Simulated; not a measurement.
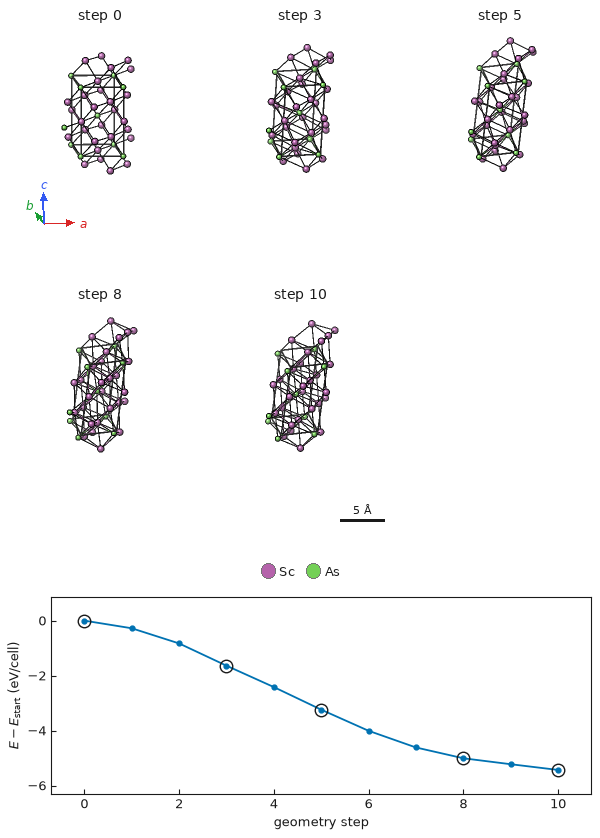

Frames of a relaxation of a crystal of Sc3As (a generated structure, set up in P1) (coarse preliminary run), marked on the history of the run. The picture is a ball-and-stick view of the cell of the calculation, seen slightly off an axis.

Theory: DFT PBE, scalar-relativistic, plane waves, PAW. Set-up: plane-wave cutoff 420 eV; k-point mesh 6 × 6 × 4; occupations gaussian; smearing width 0.2 eV; no spin polarisation; cell and atoms relaxed; force threshold 0.025 eV/Å; at most 60 steps.

### What happens along the run?

The run was cut off at its time limit before the relaxation converged, so the last structure is only a point on the way. The energy falls by 5.434 eV per cell of the calculation in 10 geometry steps. Largest force component: 1.1 eV/Å at the start, 0.16 eV/Å at the end. Pressure: −0.74 GPa at the start and 0.01 GPa at the end. The largest moves relative to the cell, 0.76 Å, are those of Sc atoms. By element the largest moves are Sc 0.76 Å, As 0.73 Å. The volume changes by −13.6 %, with a 4.955 → 4.388 Å (−11.4 %), b 5.048 → 5.717 Å (+13.2 %), c 8.257 → 7.936 Å (−3.9 %), α 90.0° → 79.3°, β 87.3° → 73.7°, γ 110.6° → 112.3°. Among the contacts that change: As–Sc 4.120 → 2.938 Å, As–Sc 4.095 → 2.930 Å, As–Sc 4.119 → 2.966 Å, As–Sc 4.061 → 2.924 Å. New bonds form: As–Sc (3.83 → 2.92 Å), As–Sc (3.92 → 2.91 Å), As–Sc (4.00 → 2.92 Å), Sc–Sc (3.88 → 2.96 Å). Bond angles that change, for instance: Sc–As–Sc 179.5° → 125.8°, Sc–As–Sc 178.7° → 125.8°, As–Sc–As 178.6° → 125.8°. The space group stays P1 (No. 1). The run took 9.6 min on 1 thread of Intel(R) Xeon(R) 6975P-C (Granite Rapids) (shared host), peak memory 0.86 GiB. From step 0 to 3: a Sc atom moves most (0.30 Å), volume −7.2 %, energy −1.639 eV per cell of the calculation. From step 3 to 5: a Sc atom moves most (0.19 Å), volume −4.6 %, energy −1.601 eV per cell of the calculation. From step 5 to 8: a Sc atom moves most (0.50 Å), volume −2.9 %, energy −1.769 eV per cell of the calculation. From step 8 to 10: a Sc atom moves most (0.38 Å), volume +0.5 %, energy −0.425 eV per cell of the calculation.
